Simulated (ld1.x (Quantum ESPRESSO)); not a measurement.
**A TM potential for In, from input to tests**

Aim: build the potential from the settings below, then test how well it stands in for the atom: other configurations, scattering, ghost states and the plane-wave cutoff that it needs.

Program: ld1.x (Quantum ESPRESSO) 7.5. Reference atom: PBE, fully relativistic, spherical and spin-unpolarised. All values are calculated.

### 1 The design

Typed settings, in words:

```
element                 : indium (In, Z = 49)
type                    : norm-conserving Troullier–Martins (Kleinman–Bylander form)
frozen core             : [Kr]
valence charge          : 13
reference configuration : 4d10 5s2 5p0 (charge +1)
partial waves           : 5s (bound): rc 2.18 bohr; 5p (bound, empty): rc 2.48 bohr; 4d (bound): rc 1.46 bohr
local potential         : the d channel
core correction         : not asked for
```

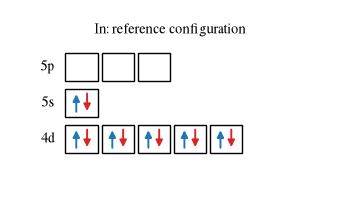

The outer shells as boxes. The arrows follow Hund's rule for the drawing; the calculation itself is spin-unpolarised.

The nodes and maxima of the atom's own shells, from an earlier all-electron run, set the scale for the radii.

All-electron outer shells of the reference configuration (PBE, scalar-relativistic, ld1.x):

| shell | level (eV) | outermost node (bohr) | outermost maximum (bohr) |
| --- | --- | --- | --- |
| 4s | -127.12 | 0.41 | 0.77 |
| 4p | -85.60 | 0.42 | 0.82 |
| 4d | -26.07 | 0.40 | 0.94 |
| 5s | -14.92 | 1.02 | 2.11 |
| 5p | -8.43 | 1.14 | 2.64 |

### 2 Generating the potential

In.in

```
 &input
   title='In', zed=49., rel=2, dft='PBE', iswitch=3,
   config='[Kr] 4d10 5s2 5p0', rel_dist='average',
   nld=5, rlderiv=2.70, eminld=-4.0, emaxld=5.0, deld=0.02
 /
 &inputp
   pseudotype=2, tm=.true., lloc=2,
   nlcc=.false.,
   file_pseudopw='In.UPF', file_wfcaegen='ae.wfc', file_wfcncgen='nc.wfc', file_beta='beta', file_chi='chi'
 /
3
5S  1  0   2.00   0.00  2.18  2.18  0.0
5P  2  1   0.00   0.00  2.48  2.48  0.0
4D  3  2  10.00   0.00  1.46  1.46  0.0
 &test
   configts(1)='4d10 5s2 5p0'
 /
```

Launch:

```
$ ld1.x < In.in > In.out
```

What the program wrote to In.out (without the banner and most projector matrices):

```text
     Program LD1 v.7.5
     --------------------------- All-electron run ----------------------------

     In
     dirac relativistic calculation

     atomic number is 49.00
     dft =PBE   lsd =0 sic =0 latt =0  beta=0.20 tr2=1.0E-14
     Exchange-correlation= PBE
                           (   1   4   3   4   0   0   0)
     mesh =1241 r(mesh) = 100.30140 a.u. xmin = -7.00 dx = 0.01250
     1 Ry =  13.60569312 eV, c = 137.03599908

     n l j   nl                  e(Ry)          e(Ha)          e(eV)
     Spin orbit split results
     1 0 0.5 1S 1( 2.00)     -2039.1681     -1019.5841    -27744.2960
     2 0 0.5 2S 1( 2.00)      -305.7015      -152.8508     -4159.2811
     2 1 0.5 2P 1( 2.00)      -285.1116      -142.5558     -3879.1404
     2 1 1.5 2P 1( 4.00)      -269.6123      -134.8061     -3668.2617
     3 0 0.5 3S 1( 2.00)       -58.4571       -29.2286      -795.3496
     3 1 0.5 3P 1( 2.00)       -50.1501       -25.0750      -682.3266
     3 1 1.5 3P 1( 4.00)       -47.3505       -23.6752      -644.2360
     4 0 0.5 4S 1( 2.00)        -9.3374        -4.6687      -127.0412
     4 1 0.5 4P 1( 2.00)        -6.6257        -3.3129       -90.1475
     4 1 1.5 4P 1( 4.00)        -6.1372        -3.0686       -83.5013
     3 2 1.5 3D 1( 4.00)       -32.6635       -16.3318      -444.4100
     3 2 2.5 3D 1( 6.00)       -32.0900       -16.0450      -436.6065
     4 2 1.5 4D 1( 4.00)        -1.9540        -0.9770       -26.5851
     4 2 2.5 4D 1( 6.00)        -1.8906        -0.9453       -25.7231
     5 0 0.5 5S 1( 2.00)        -1.0968        -0.5484       -14.9225
     5 1 0.5 5P 1( 0.00)        -0.6414        -0.3207        -8.7263
     5 1 1.5 5P 1( 0.00)        -0.6101        -0.3051        -8.3010
     Averaged results
     1 0     1S 1( 2.00)     -2039.1681     -1019.5841    -27744.2960
     2 0     2S 1( 2.00)      -305.7015      -152.8508     -4159.2811
     2 1     2P 1( 6.00)      -274.7787      -137.3893     -3738.5546
     3 0     3S 1( 2.00)       -58.4571       -29.2286      -795.3496
     3 1     3P 1( 6.00)       -48.2837       -24.1418      -656.9329
     4 0     4S 1( 2.00)        -9.3374        -4.6687      -127.0412
     4 1     4P 1( 6.00)        -6.3001        -3.1500       -85.7167
     3 2     3D 1(10.00)       -32.3194       -16.1597      -439.7279
     4 2     4D 1(10.00)        -1.9160        -0.9580       -26.0679
     5 0     5S 1( 2.00)        -1.0968        -0.5484       -14.9225
     5 1     5P 1( 0.00)        -0.6205        -0.3103        -8.4427

     final scf error:  3.3E-15 reached in  26 iterations

     Etot =  -11766.040837 Ry,   -5883.020419 Ha, -160085.140901 eV

     Ekin =   12363.773016 Ry,    6181.886508 Ha,  168217.701497 eV
     Encl =  -28527.660930 Ry,  -14263.830465 Ha, -388138.600137 eV
     Eh   =    4717.354553 Ry,    2358.677276 Ha,   64182.878400 eV
     Exc  =    -319.507475 Ry,    -159.753738 Ha,   -4347.120661 eV

     normalization and overlap integrals

     s(1S/1S) =  1.000000  <r> =   0.0297  <r2> =    0.0012  r(max) =   0.0192
     s(2S/2S) =  1.000000  <r> =   0.1281  <r2> =    0.0194  r(max) =   0.1090
     s(2P/2P) =  1.000000  <r> =   0.1085  <r2> =    0.0145  r(max) =   0.0838
     s(2P/2P) =  1.000000  <r> =   0.1137  <r2> =    0.0158  r(max) =   0.0881
     s(3S/3S) =  1.000000  <r> =   0.3483  <r2> =    0.1389  r(max) =   0.3153
     s(3P/3P) =  1.000000  <r> =   0.3394  <r2> =    0.1339  r(max) =   0.3037
     s(3P/3P) =  1.000000  <r> =   0.3505  <r2> =    0.1426  r(max) =   0.3114
     s(4S/4S) =  1.000000  <r> =   0.8481  <r2> =    0.8148  r(max) =   0.7658
     s(4P/4P) =  1.000000  <r> =   0.9014  <r2> =    0.9298  r(max) =   0.7951
     s(4P/4P) =  1.000000  <r> =   0.9317  <r2> =    0.9938  r(max) =   0.8255
     s(3D/3D) =  1.000000  <r> =   0.3223  <r2> =    0.1235  r(max) =   0.2581
     s(3D/3D) =  1.000000  <r> =   0.3258  <r2> =    0.1261  r(max) =   0.2581
     s(4D/4D) =  1.000000  <r> =   1.1688  <r2> =    1.6373  r(max) =   0.9237
     s(4D/4D) =  1.000000  <r> =   1.1852  <r2> =    1.6850  r(max) =   0.9354
     s(5S/5S) =  1.000000  <r> =   2.4826  <r2> =    7.0082  r(max) =   2.1079
     s(5P/5P) =  1.000000  <r> =   3.1143  <r2> =   11.1391  r(max) =   2.5746
     s(5P/5P) =  1.000000  <r> =   3.2277  <r2> =   11.9504  r(max) =   2.6729

     ------------------------ End of All-electron run ------------------------

     --------------------- Generating NC pseudopotential ---------------------

      Generating local pot.: lloc=2, j= 1.50, matching radius rcloc =   1.4600

      Generating local pot.: lloc=2, j= 2.50, matching radius rcloc =   1.4600

     Fully relativistic calculation: |psi|^2

     Wfc 5S LC norm =  0.99993521 SC norm =  0.00006239 missing  0.00000239

     Wfc 5P LC norm =  0.99996029 SC norm =  0.00003947 missing  0.00000025

     Wfc 5P LC norm =  0.99996305 SC norm =  0.00003224 missing  0.00000471

      Wfc   5S  rcut= 2.188  Using Troullier-Martins method

      Wfc   5P  rcut= 2.480  Using Troullier-Martins method

      Wfc   5P  rcut= 2.480  Using Troullier-Martins method

     ------------------- End of pseudopotential generation -------------------

     [... the all-electron block is printed once more ...]


     Computing logarithmic derivative in   2.68975
     Computing logarithmic derivative in   2.68975
     Computing the partial wave expansion
     R is outside the sphere for l=    0 j= 0.50
     R is outside the sphere for l=    1 j= 0.50
     R is outside the sphere for l=    1 j= 1.50
       no projector for channel:   2
       no projector for channel:   2

     ---------------------- Testing the pseudopotential ----------------------

     In
     dirac relativistic calculation

     atomic number is 49.00   valence charge is 13.00
     dft =PBE   lsd =0 sic =0 latt =0  beta=0.20 tr2=1.0E-14
     mesh =1241 r(mesh) = 100.30140 xmin = -7.00 dx = 0.01250

     n l  j  nl             e AE (Ry)       e PS (Ry)    De AE-PS (Ry)
     3 2 1.5 4D   1( 4.00)       -1.95397       -1.91567       -0.03830  !
     3 2 2.5 4D   1( 6.00)       -1.89061       -1.91567        0.02506  !
     1 0 0.5 5S   1( 2.00)       -1.09679       -1.09679        0.00000
     2 1 0.5 5P   1( 0.00)       -0.64137       -0.64137       -0.00000
     2 1 1.5 5P   1( 0.00)       -0.61011       -0.61011        0.00000

     eps = 9.8E-15  iter = 27

     Etot =  -11766.040837 Ry,   -5883.020419 Ha, -160085.140901 eV
     Etotps =  -112.484557 Ry,     -56.242279 Ha,   -1530.430370 eV

     Ekin =      89.318733 Ry,      44.659367 Ha,    1215.243274 eV
     Encl =    -284.404049 Ry,    -142.202024 Ha,   -3869.514213 eV
     Ehrt =      95.413429 Ry,      47.706715 Ha,    1298.165836 eV
     Ecxc =     -14.347766 Ry,      -7.173883 Ha,    -195.211299 eV
     Epseu=       1.535095 Ry,       0.767547 Ha,      20.886031 eV

     ---------------------- End of pseudopotential test ----------------------
```

Run time: 1.5 s. Hardware: 1 thread, shared host. This counts the later configuration tests of the new file too.

### 3 Configuration tests

In.test.in

```
 &input
   title='In', zed=49., rel=2, dft='PBE', iswitch=2,
   config='[Kr] 4d10 5s2 5p0', rel_dist='average'
 /
 &test
   file_pseudo='In.UPF', nconf=8,
   configts(1)='4d10 5s2 5p0',
   configts(2)='4d10 5s2 5p1',
   configts(3)='4d10 5s1 5p0',
   configts(4)='4d10 5s0 5p0',
   configts(5)='4d9 5s0 5p0',
   configts(6)='4d9 5s2 5p2',
   configts(7)='4d10 5s1 5p1',
   configts(8)='4d9 5s2 5p1'
 /
```

Launch:

```
$ ld1.x < In.test.in > In.test.out
```

In.test.out, the pseudopotential blocks, each with the warnings that came before it:

```text
     ---------------------- Testing the pseudopotential ----------------------

     In
     dirac relativistic calculation

     atomic number is 49.00   valence charge is 13.00
     dft =PBE   lsd =0 sic =0 latt =0  beta=0.20 tr2=1.0E-14
     mesh =1241 r(mesh) = 100.30140 xmin = -7.00 dx = 0.01250

     n l  j  nl             e AE (Ry)       e PS (Ry)    De AE-PS (Ry)
     3 2 1.5 4D   1( 4.00)       -1.95397       -1.91567       -0.03830  !
     3 2 2.5 4D   1( 6.00)       -1.89061       -1.91567        0.02506  !
     1 0 0.5 5S   1( 2.00)       -1.09679       -1.09679        0.00000
     2 1 0.5 5P   1( 0.00)       -0.64137       -0.64137       -0.00000
     2 1 1.5 5P   1( 0.00)       -0.61011       -0.61011        0.00000

     eps = 9.8E-15  iter = 27

     Etot =  -11766.040837 Ry,   -5883.020419 Ha, -160085.140901 eV
     Etotps =  -112.484557 Ry,     -56.242279 Ha,   -1530.430370 eV

     Ekin =      89.318733 Ry,      44.659367 Ha,    1215.243274 eV
     Encl =    -284.404049 Ry,    -142.202024 Ha,   -3869.514213 eV
     Ehrt =      95.413429 Ry,      47.706715 Ha,    1298.165836 eV
     Ecxc =     -14.347766 Ry,      -7.173883 Ha,    -195.211299 eV
     Epseu=       1.535095 Ry,       0.767547 Ha,      20.886031 eV

     ---------------------- End of pseudopotential test ----------------------

     ---------------------- Testing the pseudopotential ----------------------

     In
     [...]
     n l  j  nl             e AE (Ry)       e PS (Ry)    De AE-PS (Ry)
     3 2 1.5 4D   1( 4.00)       -1.40604       -1.37072       -0.03532  !
     3 2 2.5 4D   1( 6.00)       -1.34287       -1.37072        0.02784  !
     1 0 0.5 5S   1( 2.00)       -0.60319       -0.60354        0.00035
     2 1 0.5 5P   1( 0.33)       -0.20033       -0.20053        0.00020
     2 1 1.5 5P   1( 0.67)       -0.17836       -0.17854        0.00018

     eps = 1.6E-15  iter = 28

     Etot =  -11766.435811 Ry,   -5883.217905 Ha, -160090.514789 eV
     Etotps =  -112.879685 Ry,     -56.439843 Ha,   -1535.806355 eV
     dEtot_ae =      -0.394974 Ry
     dEtot_ps =      -0.395128 Ry,   Delta E=       0.000154 Ry

     [...]
     ---------------------- End of pseudopotential test ----------------------

     ---------------------- Testing the pseudopotential ----------------------

     In
     [...]
     n l  j  nl             e AE (Ry)       e PS (Ry)    De AE-PS (Ry)
     3 2 1.5 4D   1( 4.00)       -2.72279       -2.67844       -0.04435  !
     3 2 2.5 4D   1( 6.00)       -2.65862       -2.67844        0.01982  !
     1 0 0.5 5S   1( 1.00)       -1.73951       -1.73732       -0.00219
     2 1 0.5 5P   1( 0.00)       -1.22118       -1.21929       -0.00188
     2 1 1.5 5P   1( 0.00)       -1.17862       -1.17684       -0.00177

     eps = 1.2E-15  iter = 26

     Etot =  -11764.627093 Ry,   -5882.313546 Ha, -160065.905928 eV
     Etotps =  -111.071725 Ry,     -55.535862 Ha,   -1511.207803 eV
     dEtot_ae =       1.413744 Ry
     dEtot_ps =       1.412833 Ry,   Delta E=       0.000912 Ry

     [...]
     ---------------------- End of pseudopotential test ----------------------

     Warning: n=2, l=1 expected 0 nodes, found 1
     ---------------------- Testing the pseudopotential ----------------------

     In
     [...]
     n l  j  nl             e AE (Ry)       e PS (Ry)    De AE-PS (Ry)
     3 2 1.5 4D   1( 4.00)       -3.55798       -3.50580       -0.05218  !
     3 2 2.5 4D   1( 6.00)       -3.49276       -3.50580        0.01304  !
     1 0 0.5 5S   1( 0.00)       -2.42965       -2.42301       -0.00664  !
     2 1 0.5 5P   1( 0.00)       -1.85089       -1.90279        0.05190  !
     2 1 1.5 5P   1( 0.00)       -1.79641       -1.79641        0.00000

     eps = 2.6E-15  iter = 12

     Etot =  -11762.545615 Ry,   -5881.272807 Ha, -160037.585977 eV
     Etotps =  -108.994536 Ry,     -54.497268 Ha,   -1482.946210 eV
     dEtot_ae =       3.495222 Ry
     dEtot_ps =       3.490021 Ry,   Delta E=       0.005201 Ry

     [...]
     ---------------------- End of pseudopotential test ----------------------

     Warning: n=1, l=0 expected 0 nodes, found 1
     ---------------------- Testing the pseudopotential ----------------------

     In
     [...]
     n l  j  nl             e AE (Ry)       e PS (Ry)    De AE-PS (Ry)
     3 2 1.5 4D   1( 3.60)       -4.82621       -4.78305       -0.04316  !
     3 2 2.5 4D   1( 5.40)       -4.75644       -4.78305        0.02661  !
     1 0 0.5 5S   1( 0.00)       -3.32746       -3.32746        0.00000
     2 1 0.5 5P   1( 0.00)       -2.66726       -2.66726        0.00000
     2 1 1.5 5P   1( 0.00)       -2.59635       -2.59635        0.00000

     eps = 1.6E-15  iter = 14

     Etot =  -11758.401503 Ry,   -5879.200751 Ha, -159981.202467 eV
     Etotps =  -104.858197 Ry,     -52.429099 Ha,   -1426.668455 eV
     dEtot_ae =       7.639334 Ry
     dEtot_ps =       7.626360 Ry,   Delta E=       0.012974 Ry

     [...]
     ---------------------- End of pseudopotential test ----------------------

     ---------------------- Testing the pseudopotential ----------------------

     In
     [...]
     n l  j  nl             e AE (Ry)       e PS (Ry)    De AE-PS (Ry)
     3 2 1.5 4D   1( 3.60)       -1.81675       -1.80210       -0.01464  !
     3 2 2.5 4D   1( 5.40)       -1.74972       -1.80210        0.05239  !
     1 0 0.5 5S   1( 2.00)       -0.75389       -0.75364       -0.00025
     2 1 0.5 5P   1( 0.67)       -0.29132       -0.28988       -0.00144
     2 1 1.5 5P   1( 1.33)       -0.26080       -0.25903       -0.00177

     eps = 5.8E-15  iter = 22

     Etot =  -11765.091703 Ry,   -5882.545851 Ha, -160072.227271 eV
     Etotps =  -111.521836 Ry,     -55.760918 Ha,   -1517.331882 eV
     dEtot_ae =       0.949134 Ry
     dEtot_ps =       0.962721 Ry,   Delta E=      -0.013587 Ry

     [...]
     ---------------------- End of pseudopotential test ----------------------

     ---------------------- Testing the pseudopotential ----------------------

     In
     [...]
     n l  j  nl             e AE (Ry)       e PS (Ry)    De AE-PS (Ry)
     3 2 1.5 4D   1( 4.00)       -2.06886       -2.03060       -0.03826  !
     3 2 2.5 4D   1( 6.00)       -2.00513       -2.03060        0.02547  !
     1 0 0.5 5S   1( 1.00)       -1.16878       -1.16844       -0.00034
     2 1 0.5 5P   1( 0.33)       -0.70017       -0.69995       -0.00021
     2 1 1.5 5P   1( 0.67)       -0.66682       -0.66661       -0.00021

     eps = 9.5E-15  iter = 24

     Etot =  -11765.557273 Ry,   -5882.778636 Ha, -160078.561674 eV
     Etotps =  -112.001060 Ry,     -56.000530 Ha,   -1523.852054 eV
     dEtot_ae =       0.483564 Ry
     dEtot_ps =       0.483497 Ry,   Delta E=       0.000067 Ry

     [...]
     ---------------------- End of pseudopotential test ----------------------

     ---------------------- Testing the pseudopotential ----------------------

     In
     [...]
     n l  j  nl             e AE (Ry)       e PS (Ry)    De AE-PS (Ry)
     3 2 1.5 4D   1( 3.60)       -2.39228       -2.37148       -0.02080  !
     3 2 2.5 4D   1( 5.40)       -2.32507       -2.37148        0.04642  !
     1 0 0.5 5S   1( 2.00)       -1.27807       -1.27557       -0.00250
     2 1 0.5 5P   1( 0.33)       -0.77155       -0.76757       -0.00398
     2 1 1.5 5P   1( 0.67)       -0.73246       -0.72813       -0.00433

     eps = 3.1E-15  iter = 33

     Etot =  -11764.590443 Ry,   -5882.295221 Ha, -160065.407281 eV
     Etotps =  -111.023465 Ry,     -55.511732 Ha,   -1510.551191 eV
     dEtot_ae =       1.450394 Ry
     dEtot_ps =       1.461093 Ry,   Delta E=      -0.010698 Ry

     [...]
     ---------------------- End of pseudopotential test ----------------------
```

Energies count from the reference configuration 4d10 5s2 5p0; the error is all-electron less pseudo. A star marks tests that logged a warning.

```csv
valence configuration,charge,ΔE all-electron (eV),error AE − PS (meV)
4d10 5s2 5p1,0,-5.374,+2.1
4d10 5s1 5p0,+2,19.235,+12
4d10 5s0 5p0 *,+3,47.555,+71
4d9 5s0 5p0 *,+4,103.938,+177
4d9 5s2 5p2,0,12.914,-185
4d10 5s1 5p1,+1,6.579,+0.9
4d9 5s2 5p1,+1,19.734,-146
```

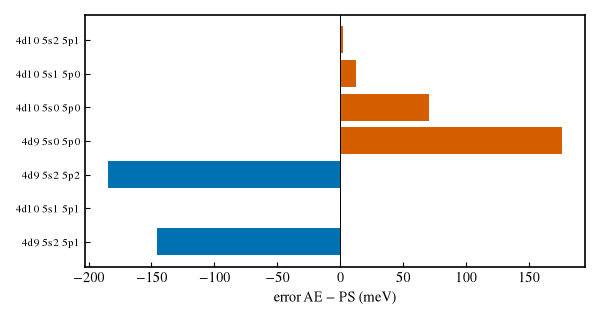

Error of the potential in each test configuration.

### 4 Does it scatter like the atom?

Taken from the files of the generation run. The phase is arctan(r·u′/u) with u = r·R, unwrapped, with energies in Ry. A pole is an energy at which the radial function vanishes at the test radius. The pseudo phase is shifted by a multiple of π to meet the all-electron one at the reference energy. Levels narrower than the energy grid can be missing from the poles. The last column is the largest difference on the grid between −1 and +1 Ry.

```tsv
channel	radius (bohr)	reference (Ry)	poles AE	poles PS	window around the reference with phases within 0.05 rad (Ry)	largest difference near zero (rad)
s	2.69	-1.10	0.28	0.23, 4.78	below 1.7	0.014
p1/2	2.69	-0.64	1.35	1.31	below 3.3	0.003
p3/2	2.69	-0.61	1.54	1.46	below 3.1	0.005
d3/2	2.69	-1.95	-1.87, 3.65	-1.83, 3.70	not even at the reference energy	0.052
d5/2	2.69	-1.89	-1.80, 3.70	-1.83, 3.70	not even at the reference energy	0.019
```

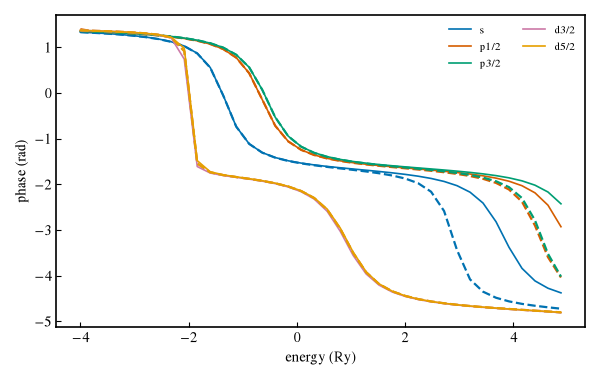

Phases by channel: all-electron solid, pseudo dashed.

### 5 Plane-wave convergence, by spherical Bessel functions

This step uses the generator's waves and projectors in a separate script. Basis: spherical Bessel functions vanishing at 20 bohr, q² up to the cutoff; potential fixed at the reference.

All-electron valence levels (Ry): 5s -1.0968, 5p1/2 -0.6414, 5p3/2 -0.6101, 4d3/2 -1.9540, 4d5/2 -1.8906. The lowest levels of each channel (Ry) by cutoff; the last column sums, over occupied levels, occupation times the distance from the level at 400 Ry. A positive value at high cutoff is not a bound level.

| cutoff (Ry) | s #1 | s #2 | p1/2 #1 | p1/2 #2 | p3/2 #1 | p3/2 #2 | d3/2 #1 | d5/2 #1 | f #1 | Σ f·Δε (mRy) |
| --- | --- | --- | --- | --- | --- | --- | --- | --- | --- | --- |
| 8 | -2.7634 | -1.0879 | -0.6382 | -0.1722 | -0.6077 | -0.1665 | -0.3992 | -0.3992 | -0.0527 | 15181.9 |
| 15 | -7.6662 | -1.0911 | -0.6415 | -0.1724 | -0.6106 | -0.1678 | -0.7009 | -0.7009 | -0.0527 | 12159.4 |
| 25 | -11.1070 | -1.0962 | -2.1336 | -0.6413 | -2.6789 | -0.6101 | -1.2320 | -1.2320 | -0.0528 | 6837.8 |
| 40 | -12.2310 | -1.0967 | -3.6270 | -0.6414 | -4.0996 | -0.6101 | -1.7453 | -1.7453 | -0.0528 | 1703.8 |
| 60 | -12.3397 | -1.0968 | -4.0081 | -0.6414 | -4.4607 | -0.6101 | -1.8995 | -1.8995 | -0.0528 | 161.4 |
| 80 | -12.3419 | -1.0968 | -4.0405 | -0.6414 | -4.4898 | -0.6101 | -1.9148 | -1.9148 | -0.0528 | 8.9 |
| 90 | -12.3424 | -1.0968 | -4.0409 | -0.6414 | -4.4901 | -0.6101 | -1.9155 | -1.9155 | -0.0528 | 2.0 |
| 120 | -12.3442 | -1.0968 | -4.0415 | -0.6414 | -4.4906 | -0.6101 | -1.9156 | -1.9156 | -0.0528 | 1.2 |
| 140 | -12.3444 | -1.0968 | -4.0418 | -0.6414 | -4.4910 | -0.6101 | -1.9156 | -1.9156 | -0.0528 | 0.4 |
| 180 | -12.3445 | -1.0968 | -4.0420 | -0.6414 | -4.4911 | -0.6101 | -1.9157 | -1.9157 | -0.0528 | 0.0 |
| 400 | -12.3445 | -1.0968 | -4.0420 | -0.6414 | -4.4911 | -0.6101 | -1.9157 | -1.9157 | -0.0528 | 0.0 |

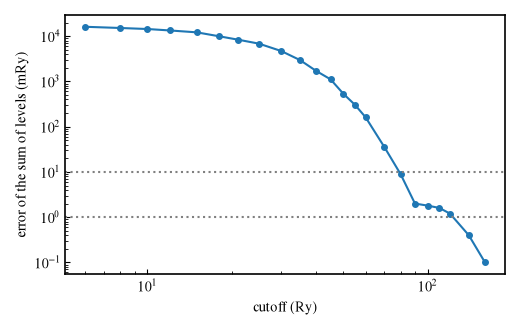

Occupation-weighted error of the valence levels against the cutoff; the dotted lines mark 10 and 1 mRy.

The sum stays within 10 mRy from 80 Ry and within 1 mRy from 140 Ry. The sum leaves out empty levels, which can need more. Ghost test: ghost states, bound below the all-electron valence or empty levels of the same l: s at -168.0 eV, p3/2 at -61.1 eV, p1/2 at -55.0 eV.

### 6 Summary of results

| quantity | value |
| --- | --- |
| cutoffs for 10 and 1 mRy, occupied levels | 80 Ry and 140 Ry |
| bound ghosts | s at -167.95 eV, p3/2 at -61.10 eV, p1/2 at -54.99 eV |
| largest miss of a reference level | 521 meV (4d) |
| largest test error (AE − PS) | -185 meV, for 4d9 5s2 5p2 |
| largest phase difference near zero energy, channels read | 0.052 rad |

What this shows: A bound ghost (s, p3/2, p1/2) makes it unfit for use: electrons can fall into a state that the atom doesn't have. Already in the reference configuration the 4d level is off by 521 meV: its channel is the local one, which carries no spin-orbit splitting. The worst unpolarised test, 4d9 5s2 5p2, is off by 185 meV on 12.9 eV; by total energies transferability rates as poor. By its cutoff, 80 Ry for the looser tolerance, it is hard. The slowest occupied level is 4d: taken alone it needs 80 Ry to come within 1 mRy, against 25 Ry for 5s. Of the channels read, d3/2 scatters worst near zero energy, by up to 0.05 rad.
